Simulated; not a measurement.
**TlCuS2: single-point calculation**

- system: TlCuS2 (4 atoms in the cell)
- method: DFT, PBE, plane waves, PAW, no spin polarisation

The structure was built on a prototype by a generator; it need not be a known phase. The geometry comes from this level: r2SCAN. It belongs to a series of runs on one base structure; here: drawn settings. Figures and captions count atoms from 1; the log counts them from 0 in places.

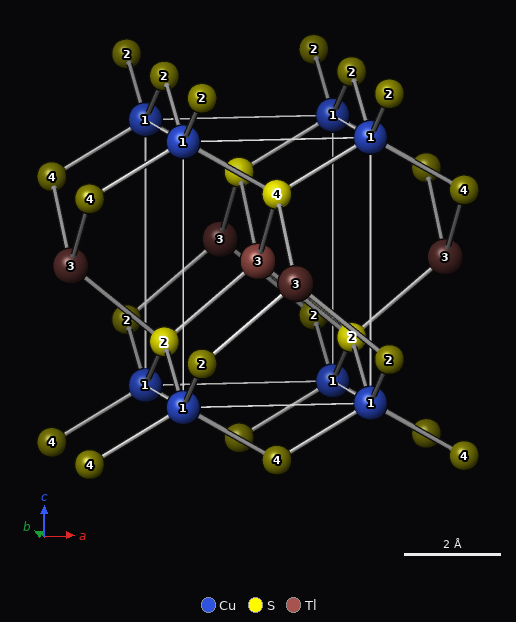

Fig. 1: The input geometry (ball-and-stick view of the cell of the calculation, seen slightly off an axis; neighbours outside the cell are drawn fainter; atoms are numbered from 1 in the order of the input). An atom can appear more than once, as a periodic image. Near neighbours in the periodic cell (some may lie outside the picture): Cu has 4 S at 2.31 Å; S has 2 Cu at 2.31 Å and 2 Tl at 2.59 Å; Tl has 4 S at 2.59 Å.

### The input
```yaml
crystal:
  lattice:
    - [3.9952711713, 0.0, 0.0]
    - [0.0, 3.9952711713, 0.0]
    - [0.0, 0.0, 5.595874682]
  atoms:
    - { symbol: Cu, position: [0.0, 0.0, 0.0] }
    - { symbol: S, position: [0.0, 0.5, 0.2058931508] }
    - { symbol: Tl, position: [0.5, 0.5, 0.5] }
    - { symbol: S, position: [0.5, 0.0, 0.7941068492] }
kpoints:
  mp_grid: { grid: [4, 4, 4] }
hamiltonian:
  xc: pbe
scf:
  occupations: { method: fermi_dirac, width: 0.02 }
output:
  optics:
    e_range: [0, 20]
    de: 0.05
    sigma: 0.03
    scissors: 0
    scheme: gaussian
    drude_damping: 0.05
    bands: { spectra_wanted_up_to: 20 }
  write_density: true
  write_potential: true
  elf: true
  volumetric_format: npy
```

Hardware: 4 threads of Arm Neoverse V1, 24 GiB of memory available, shared host.

Run as:
```bash
dft run input.yaml --threads 4 --pin off --max-ram 3686MiB --backend cpu --events-out ev --progress --plain --runs-dir out
```

### Output
```
Engine: dft, aarch64-unknown-linux-gnu
Pseudopotentials: kind: paw
Pseudopotential: Cu, paw, valence charge 19, recommended cutoff 420 eV (normal), Cu.paw
Pseudopotential: S, paw, valence charge 6, recommended cutoff 420 eV (normal), S.paw
Pseudopotential: Tl, paw, valence charge 13, recommended cutoff 420 eV (normal), Tl.paw
Functional definition: PBE
  parameter kappa = 0.804
  parameter beta = 0.06672455060314922
  exchange = pbe_x(kappa = kappa, mu = beta*pi^2/3)
  correlation = pbe_c(beta = beta)
Crystal: 4 atoms, lattice volume = 89.322 Å³
Basis set: ecut = 420 eV, 1739 PW (Γ)
Bands: 27, of which v1, the nominal top of the filled ones, is band 22 counted from 1 (21 counted from 0)
Symmetry: 8 space group operations
Space group: P-4m2 (ITA 115), of the structure as read, at distance tolerance 4.5e-5 Å
k-points: 18 of 64 (time reversal used)
Non-local potential: Cu, projectors of the file, l = 0: 3, l = 1: 2, l = 2: 3, l = 3: 1
Non-local potential: S, projectors of the file, l = 0: 2, l = 1: 2, l = 2: 2
Non-local potential: Tl, projectors of the file, l = 0: 2, l = 1: 2, l = 2: 2, l = 3: 1
PAW form: soft (Blöchl's): semilocal exchange-correlation on the pseudo side does not see the compensation charge
PAW one-centre angular grid: Cu, 590 points (default); XC on 64 Gauss nodes
PAW one-centre angular grid: S, 110 points (default); XC on 64 Gauss nodes
PAW one-centre angular grid: Tl, 590 points (default); XC on 64 Gauss nodes
Initial density: superposition of atomic densities (neutral atoms: chi_scale 0, normalization atom), corrected by the library's trained network
Initial wavefunctions: pseudopotential atomic-orbital guess
Functional: x = pbe(κ = 0.804, μ = 0.2195149727645171), c = pbe(β = 0.06672455060314922)
SCF iter   1: F=—  HF=-19874.292496 eV  |F-HF|=—  |Δ(HF+E_count)|=         —  Δρ=1.71e-3  dr2=2.93e-3  ethr=1.77e-3  ⟨swp⟩=6.2  Hψ=2206  notcnv=0
preconditioner: auto → Resta (q_TF=auto, 2.425 Å⁻¹)  ε∞=6.1  [insulator: Δε(μ)=0.172 eV  Ē_g=10.460 eV  σ=0.020 eV  W_gap=0.97  n_scr=20 (ndim 8)  ℏωp=23.6 eV  f_vac=0.057  D(μ)=0.12/eV (n_scr^D=0)  ε∞_Penn≈6.1]
SCF iter   2: F=—  HF=-19874.293561 eV  |F-HF|=—  |Δ(HF+E_count)|=   1.07e-3  Δρ=1.71e-3  dr2=1.50e-3  ethr=6.66e-6  ⟨swp⟩=2.0  Hψ=1023  notcnv=0  defer=12
SCF iter   3: F=—  HF=-19874.293395 eV  |F-HF|=—  |Δ(HF+E_count)|=   1.66e-4  Δρ=9.27e-4  dr2=7.33e-4  ethr=3.40e-6  ⟨swp⟩=2.0  Hψ=909  notcnv=0  defer=12
SCF iter   4: F=—  HF=-19874.293410 eV  |F-HF|=—  |Δ(HF+E_count)|=   1.49e-5  Δρ=3.07e-4  dr2=1.01e-4  ethr=1.67e-6  ⟨swp⟩=1.7  Hψ=492  notcnv=0  defer=12
SCF iter   5: F=—  HF=-19874.293444 eV  |F-HF|=—  |Δ(HF+E_count)|=   3.48e-5  Δρ=9.92e-5  dr2=1.13e-5  ethr=2.31e-7  ⟨swp⟩=2.1  Hψ=644  notcnv=0  defer=12
SCF iter   6: F=—  HF=-19874.293453 eV  |F-HF|=—  |Δ(HF+E_count)|=   9.01e-6  Δρ=3.46e-5  dr2=1.44e-6  ethr=2.56e-8  ⟨swp⟩=2.0  Hψ=679  notcnv=0  defer=12
SCF iter   7: F=—  HF=-19874.293465 eV  |F-HF|=—  |Δ(HF+E_count)|=   1.20e-5  Δρ=2.33e-5  dr2=3.68e-7  ethr=3.27e-9  ⟨swp⟩=2.0  Hψ=675  notcnv=0  defer=12
SCF iter   8: F=—  HF=-19874.293466 eV  |F-HF|=—  |Δ(HF+E_count)|=   6.67e-8  Δρ=4.02e-6  dr2=1.60e-8  ethr=8.36e-10  ⟨swp⟩=2.1  Hψ=658  notcnv=0  defer=12
SCF iter   9: F=—  HF=-19874.293466 eV  |F-HF|=—  |Δ(HF+E_count)|=   2.36e-9  Δρ=1.59e-6  dr2=2.23e-9  ethr=3.63e-11  ⟨swp⟩=2.3  Hψ=672  notcnv=0  defer=12
SCF iter  10: F=—  HF=-19874.293466 eV  |F-HF|=—  |Δ(HF+E_count)|=  4.62e-10  Δρ=2.66e-7  dr2=5.38e-11  ethr=5.06e-12  ⟨swp⟩=2.0  Hψ=674  notcnv=0  defer=12
SCF iter  11: F=-19874.293466 eV  HF=-19874.293466 eV  |F-HF|=7.28e-12  |Δ(HF+E_count)|=  1.09e-11  Δρ=9.33e-8  dr2=6.58e-12  ethr=1.00e-12  ⟨swp⟩=5.7  Hψ=1404  notcnv=0
SCF 1 converged in 11 iterations: F = -19874.293466 eV  dr2 = 6.58e-12
  greatest PAW one-centre occupation: 1.000 electrons in one spin orbital (limit 2), on the Cu atom at site 0 (counted from 0), in its partial waves of l = 0
```

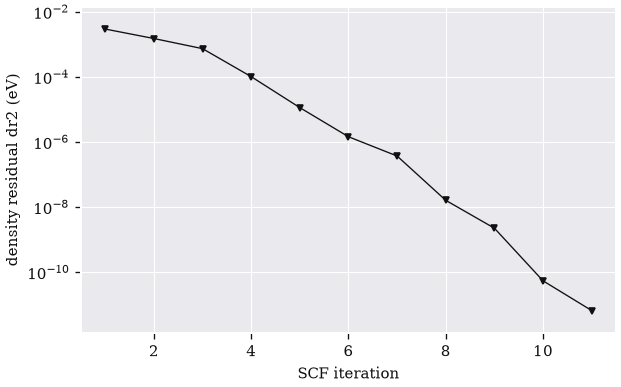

Fig. 2: Convergence of the self-consistent field: density residual dr2 against the SCF iteration. The residual falls at every step.

```
NSCF: frozen V_eff on 18 k-points
Optics k sum: 0 of 18 k-points
Optics k sum: 1 of 18 k-points
Optics k sum: 2 of 18 k-points
Optics k sum: 3 of 18 k-points
Optics k sum: 4 of 18 k-points
Optics k sum: 5 of 18 k-points
Optics k sum: 6 of 18 k-points
Optics k sum: 7 of 18 k-points
Optics k sum: 8 of 18 k-points
Optics k sum: 9 of 18 k-points
Optics k sum: 10 of 18 k-points
Optics k sum: 11 of 18 k-points
Optics k sum: 12 of 18 k-points
Optics k sum: 13 of 18 k-points
Optics k sum: 14 of 18 k-points
Optics k sum: 15 of 18 k-points
Optics k sum: 16 of 18 k-points
Optics k sum: 17 of 18 k-points
Optics k sum: 18 of 18 k-points
Optics k sum: 0 of 18 k-points
Optics k sum: 1 of 18 k-points
Optics k sum: 2 of 18 k-points
Optics k sum: 3 of 18 k-points
Optics k sum: 4 of 18 k-points
Optics k sum: 5 of 18 k-points
Optics k sum: 6 of 18 k-points
Optics k sum: 7 of 18 k-points
Optics k sum: 8 of 18 k-points
Optics k sum: 9 of 18 k-points
Optics k sum: 10 of 18 k-points
Optics k sum: 11 of 18 k-points
Optics k sum: 12 of 18 k-points
Optics k sum: 13 of 18 k-points
Optics k sum: 14 of 18 k-points
Optics k sum: 15 of 18 k-points
Optics k sum: 16 of 18 k-points
Optics k sum: 17 of 18 k-points
Optics k sum: 18 of 18 k-points
Optics k sum: 0 of 18 k-points
Optics k sum: 1 of 18 k-points
Optics k sum: 2 of 18 k-points
Optics k sum: 3 of 18 k-points
Optics k sum: 4 of 18 k-points
Optics k sum: 5 of 18 k-points
Optics k sum: 6 of 18 k-points
Optics k sum: 7 of 18 k-points
Optics k sum: 8 of 18 k-points
Optics k sum: 9 of 18 k-points
Optics k sum: 10 of 18 k-points
Optics k sum: 11 of 18 k-points
Optics k sum: 12 of 18 k-points
Optics k sum: 13 of 18 k-points
Optics k sum: 14 of 18 k-points
Optics k sum: 15 of 18 k-points
Optics k sum: 16 of 18 k-points
Optics k sum: 17 of 18 k-points
Optics k sum: 18 of 18 k-points
Optics k sum: 0 of 18 k-points
Optics k sum: 1 of 18 k-points
Optics k sum: 2 of 18 k-points
Optics k sum: 3 of 18 k-points
Optics k sum: 4 of 18 k-points
Optics k sum: 5 of 18 k-points
Optics k sum: 6 of 18 k-points
Optics k sum: 7 of 18 k-points
Optics k sum: 8 of 18 k-points
Optics k sum: 9 of 18 k-points
Optics k sum: 10 of 18 k-points
Optics k sum: 11 of 18 k-points
Optics k sum: 12 of 18 k-points
Optics k sum: 13 of 18 k-points
Optics k sum: 14 of 18 k-points
Optics k sum: 15 of 18 k-points
Optics k sum: 16 of 18 k-points
Optics k sum: 17 of 18 k-points
Optics k sum: 18 of 18 k-points
output.optics: what the bands over the 69 summed would add to eps1, eps2 and the energy-loss function is held between a lower and an upper bound (8 Lanczos steps). eps1, eps2 and their loss function (loss_summed_bands) are given on every row as the summed bands alone make them. Along an axis, on a row where the two bounds hold the loss function to about 1 % of the greater of itself and 0.5 % of |1/eps|, its cell (loss_completed) is given, with the completed eps1 and eps2 that it is formed of (a cell that is left empty reads nan in the table and null in the record). The two bounds hold it so along every axis on all 400 rows up to 20.000 eV. The run works to bound the rows up to 20.000 eV and no higher ones: a peak of the loss function over that energy may be left empty with no warning. To have the run work for it, set output.optics.bands.spectra_wanted_up_to to a higher energy. perfect_screening_sum, loss_f_sum_n_eff and, beside carriers, perfect_screening_limit are those of loss_summed_bands: over the bounded function the two sums would run over rows that are not all bounded, and lack what the bands left out lay past the top of the energy grid. Bounded is said of the bands left out alone, which are those that the basis at basis.ecutwfc holds: it says nothing of that cutoff, of the k-point mesh, of what the sum inside its cells errs by (eps2_relative_error), of the factors of all_electron_strengths, nor of how far the SCF is converged. The bands left out are taken at the k-points, and what their mean over the points' cells stands off that by is in neither bound: the run's estimate of it, which the test of a row counts in, is 0.14 % of |eps| at the most among the values given; where the mean stood off by over 0.5 % the points' spread read 0.1 to 3 times that
SCF converged after 11 iterations
Free energy (F): -19874.293466 eV
Harris-Foulkes:  -19874.293466 eV  (|F-HF|=7.28e-12)
Internal energy: -19874.293096 eV  (E = F + TS)
E sigma→0 (E₀):  -19874.293281 eV
Entropy (-TS):   -0.000369 eV (-0.092 meV/atom)
Fermi energy:    7.696289 eV
--- Per-component energies (eV) ---
  E_band       = -531.796791
  E_kinetic    = 849.506576
  E_local      = -7281.903490  (includes V_loc(G=0)·N_el)
  E_nonlocal   = 770.373835
  E_hartree    = 3154.368051
  E_xc         = -511.366436
  E_vxc        = -428.829967  (∫ρ·V_xc dr)
  E_paw        = -13036.776472  (= ΣΔE_a)
  E_vpaw       = -749.680392  (= ΣTr[D̂ρ^β])
  E_aug_tail   = 0.000324  (compensation charges beyond the density's cutoff)
  E_ewald      = -3818.495485
  E_smearing   = -0.000369  (= −TS)
  E_closure    = 0.000000  (closes the sum)
  Σ components = -19874.293466   (vs F -19874.293466, Δ=0.00e0)
--- Band table (eV; the first three rows and the last of 18) ---
  k-point 0: bands = ["-104.1385", "-61.5638", "-61.5638", "-61.4569", "-6.2754", "-5.4896", "-3.8749", "-3.8749", "-3.7618", "-3.6311", "-3.3230", "1.0672", "3.8317", "3.8317", "4.1298", "5.0000", "5.0000", "5.5608", "5.6173", "7.1375", "7.7648", "7.7824", "7.7824", "10.4632", "11.2093", "12.7339", "12.7339"]
  k-point 1: bands = ["-104.1385", "-61.5638", "-61.5638", "-61.4569", "-6.1712", "-5.5482", "-3.8776", "-3.8776", "-3.7598", "-3.6309", "-3.4858", "1.2808", "3.8414", "3.8414", "3.9958", "5.1117", "5.1117", "5.6167", "5.7156", "6.5910", "7.5130", "7.5130", "8.5591", "10.6031", "11.4092", "12.4300", "13.1693"]
  k-point 2: bands = ["-104.1385", "-61.5638", "-61.5638", "-61.4568", "-6.0237", "-5.6489", "-3.8802", "-3.8802", "-3.7552", "-3.6428", "-3.6309", "1.4968", "3.8493", "3.8501", "3.8501", "5.2474", "5.2474", "5.6160", "6.0408", "6.1296", "7.2351", "7.2351", "9.2756", "10.5514", "11.6434", "11.9089", "13.7421"]
  k-point 17: bands = ["-104.1385", "-61.5639", "-61.5639", "-61.4568", "-5.6123", "-5.6123", "-3.7807", "-3.6858", "-3.6793", "-3.0655", "-3.0655", "0.9400", "2.5894", "2.8640", "3.8393", "4.0320", "4.0320", "5.7208", "5.7208", "5.7375", "6.1956", "6.2885", "9.6151", "12.0213", "12.0213", "14.2689", "14.2689"]
```

### File v_z.tsv
```
# z_ang	v_es[eV]	v_tot[eV]
# format = dft-planar-average/11
# xc	pbe
# density_cutoff_ev	1680
# datasets	Cu=:simpson_from_first_knot:soft	S=:simpson_from_first_knot:soft	Tl=:simpson_from_first_knot:soft
# lattice	3.995271171	0.000000000	0.000000000
# lattice	0.000000000	3.995271171	0.000000000
# lattice	0.000000000	0.000000000	5.595874682
# sites	4
# site	29	0.000000000	0.000000000	0.000000000
# site	16	0.000000000	1.997635586	1.152152270
# site	81	1.997635586	1.997635586	2.797937341
# site	16	1.997635586	0.000000000	4.443722412
0.000000	3.541381e0	-6.425204e0
0.139897	3.624861e0	-6.314974e0
0.279794	3.828930e0	-6.037691e0
0.419691	4.012138e0	-5.764468e0
0.559587	4.138576e0	-5.532748e0
0.699484	4.288619e0	-5.303768e0
0.839381	4.464038e0	-5.126718e0
0.979278	4.563560e0	-5.065388e0
1.119175	4.611854e0	-5.018959e0
1.259072	4.694532e0	-4.839270e0
1.398969	4.857847e0	-4.478773e0
1.538866	5.201940e0	-3.893994e0
1.678762	5.767300e0	-3.175210e0
1.818659	6.257446e0	-2.660094e0
1.958556	6.080117e0	-2.894686e0
2.098453	5.104874e0	-4.026061e0
2.238350	3.818670e0	-5.562799e0
2.378247	2.682078e0	-6.977199e0
2.518144	1.868087e0	-8.023856e0
2.658040	1.403014e0	-8.634032e0
2.797937	1.254040e0	-8.830278e0
2.937834	1.403014e0	-8.634032e0
3.077731	1.868087e0	-8.023856e0
3.217628	2.682078e0	-6.977199e0
3.357525	3.818670e0	-5.562799e0
3.497422	5.104874e0	-4.026061e0
3.637319	6.080117e0	-2.894686e0
3.777215	6.257446e0	-2.660094e0
3.917112	5.767300e0	-3.175210e0
4.057009	5.201940e0	-3.893994e0
4.196906	4.857847e0	-4.478773e0
4.336803	4.694532e0	-4.839270e0
4.476700	4.611854e0	-5.018959e0
4.616597	4.563560e0	-5.065388e0
4.756493	4.464038e0	-5.126718e0
4.896390	4.288619e0	-5.303768e0
5.036287	4.138576e0	-5.532748e0
5.176184	4.012138e0	-5.764468e0
5.316081	3.828930e0	-6.037691e0
5.455978	3.624861e0	-6.314974e0
```

### File optics_head.txt
```
# E[eV]	eps2_interband_xx	eps2_interband_yy	eps2_interband_zz	eps2_interband_xy	eps2_interband_xz	eps2_interband_yz	eps1_interband_xx	eps1_interband_yy	eps1_interband_zz	eps1_interband_xy	eps1_interband_xz	eps1_interband_yz	eps2_xx	eps2_yy	eps2_zz	eps2_xy	eps2_xz	eps2_yz	eps1_xx	eps1_yy	eps1_zz	eps1
# format = dft-optics/6
# intraband_term = drude
# n_periodic_directions = 3
# eps1_interband_at_0(xx yy zz xy xz yz) = 62.380495 62.380495 45.062147 0.000000 0.000000 0.000000
# eps1_interband_at_0_completed(xx yy zz) = 62.451897 62.451897 45.133862
# k_sum = mesh_cells
# eps2_relative_error = 0.0040
# drude_weight_relative_error = 0.0984
# eps1_interband_at_0_relative_error = 0.0645
# f_sum_interband_n_eff(xx yy zz) = 26.177451 26.177451 26.116744
# f_sum_interband_n_eff_momentum_only(xx yy zz) = 23.101159 23.101159 23.047005
# fermi_ev = 7.781562
# fermi_mp_grid = 4 4 4
# fermi_mp_shift = 0 0 0
# occupation_method = fermi_dirac
# smearing_width_ev = 2e-2
# drude_damping_ev = 5e-2
# drude_plasma_energy_squared_ev2(xx yy zz xy xz yz) = 0.435933 0.435933 0.324090 0.000000 -0.000000 0.000000
# drude_plasma_energy_ev(xx yy zz) = 0.660252 0.660252 0.569289
# f_sum_intraband_n_eff(xx yy zz) = 0.028240 0.028240 0.020995
# unresolved_interband_energy_squared_ev2(xx yy zz xy xz yz) = 0.000000 0.000000 0.000000 0.000000 0.000000 0.000000
# f_sum_unresolved_interband_n_eff(xx yy zz) = 0.000000 0.000000 0.000000
# f_sum_n_eff(xx yy zz) = 26.205691 26.205691 26.137739 of n_electrons = 44.000000
# loss_f_sum_n_eff(xx yy zz) = 26.205268 26.205268 26.136797
# perfect_screening_sum(xx yy zz) = 1.000000 1.000000 1.000000
# perfect_screening_sum_on_rows(xx yy zz) = 0.999890 0.999890 1.000589
# perfect_screening_limit(xx yy zz) = 1.000000 1.000000 1.000000
# the maxima of the summed bands' own loss function (the loss_summed_bands columns) are measured between the rows too: peak_sampling_summed_bands says what part of their heights the rows count for, and missed_extrema_summed_bands lists those of which they count for under four fifths, the half width
# peak_sampling_summed_bands_xx(least_part_sampled least_sampled_at_ev n_extrema n_missed) = 9.450087e-1 3.0258913255676783 71 0
# peak_sampling_summed_bands_yy(least_part_sampled least_sampled_at_ev n_extrema n_missed) = 9.450087e-1 3.0258913255676787 71 0
# peak_sampling_summed_bands_zz(least_part_sampled least_sampled_at_ev n_extrema n_missed) = 9.336794e-1 0.12005041348075089 67 0
# peak_sampling_completed and missed_extrema_completed say the same of the loss function that is bounded in the bands left out (the loss_completed columns), of its maxima between two points that are bounded alone
# peak_sampling_completed_xx(least_part_sampled least_sampled_at_ev n_extrema n_missed) = 9.466974e-1 3.0252225028587603 68 0
# peak_sampling_completed_yy(least_part_sampled least_sampled_at_ev n_extrema n_missed) = 9.466974e-1 3.0252225028587603 68 0
# peak_sampling_completed_zz(least_part_sampled least_sampled_at_ev n_extrema n_missed) = 9.351089e-1 0.11977875270657494 61 0
# n_bands = 69
# n_bands_set_by = photon_energy
# the loss_summed_bands columns' heights are not shown to be converged in n_bands (drawn for output.optics.bands)
# valid_up_to_ev = 30.763138
# evaluated_top_ev = 144.950000
# all_electron_strengths = true
# band_completion = completed
# the eps1, eps2 and loss_summed_bands columns, and eps_inf_summed_bands or eps1_interband_at_0, are the summed bands' own on every row. eps_inf is eps_inf_completed where that is given along all three axes. loss_summed_bands is the loss function of that eps1 and eps2 (beside carriers the total's).
# response = whole
# tolerance = 0.01
# method = lanczos_chains
# lanczos_steps = 8
# chains_run = together
# ended_by = wanted_rows_settled
# boundable_up_to_ev = 30.763138
# wanted_up_to_ev = 20.000000
# the run works to bound the rows up to wanted_up_to_ev and no higher ones, so that a peak of the completed columns over that energy may read nan with no warning: a higher spectra_wanted_up_to under output.optics.bands (a deck at auto types it in the place of auto) has the run work for it too
# change_inside_cells = 0.0014 (estimated)
# the bands left out are taken at the k-points, and what their mean over the points' cells stands off that by is in neither bound: this much, as a part of |eps| at the most among the values given, which the test of a row counts in (under method = linear_solves it holds an estimate of how far a sum a
# bound_at_0(xx yy zz) = bounded bounded bounded
# rows_by_bound_xx(bounded bounds_too_wide limited_by_band_error limited_by_mesh_spread above_boundable_range not_finite) = 400 0 0 0 0 0
# rows_by_bound_yy(bounded bounds_too_wide limited_by_band_error limited_by_mesh_spread above_boundable_range not_finite) = 400 0 0 0 0 0
# rows_by_bound_zz(bounded bounds_too_wide limited_by_band_error limited_by_mesh_spread above_boundable_range not_finite) = 400 0 0 0 0 0
# bounded_ranges_ev_xx = 0.050000-20.000000
# bounded_ranges_ev_yy = 0.050000-20.000000
# bounded_ranges_ev_zz = 0.050000-20.000000
```

### Summary

| quantity | value |
| --- | --- |
| outcome | converged |
| space group (tolerance 0.01 Å) | P-4m2 (115) |
| electrons treated | 44 |
| free energy | −19874.2935 eV |
| Fermi energy | 7.696 eV |
| band gap | none (metallic) |
| wall time | 56 s (CPU time 3.4 min) |
| peak memory | 0.81 GiB |

### Notes

Settings chosen away from the usual ones: drawn settings. The program warns: the optical spectrum is taken on partly filled bands. Spin–orbit coupling is left out, which matters for Tl.
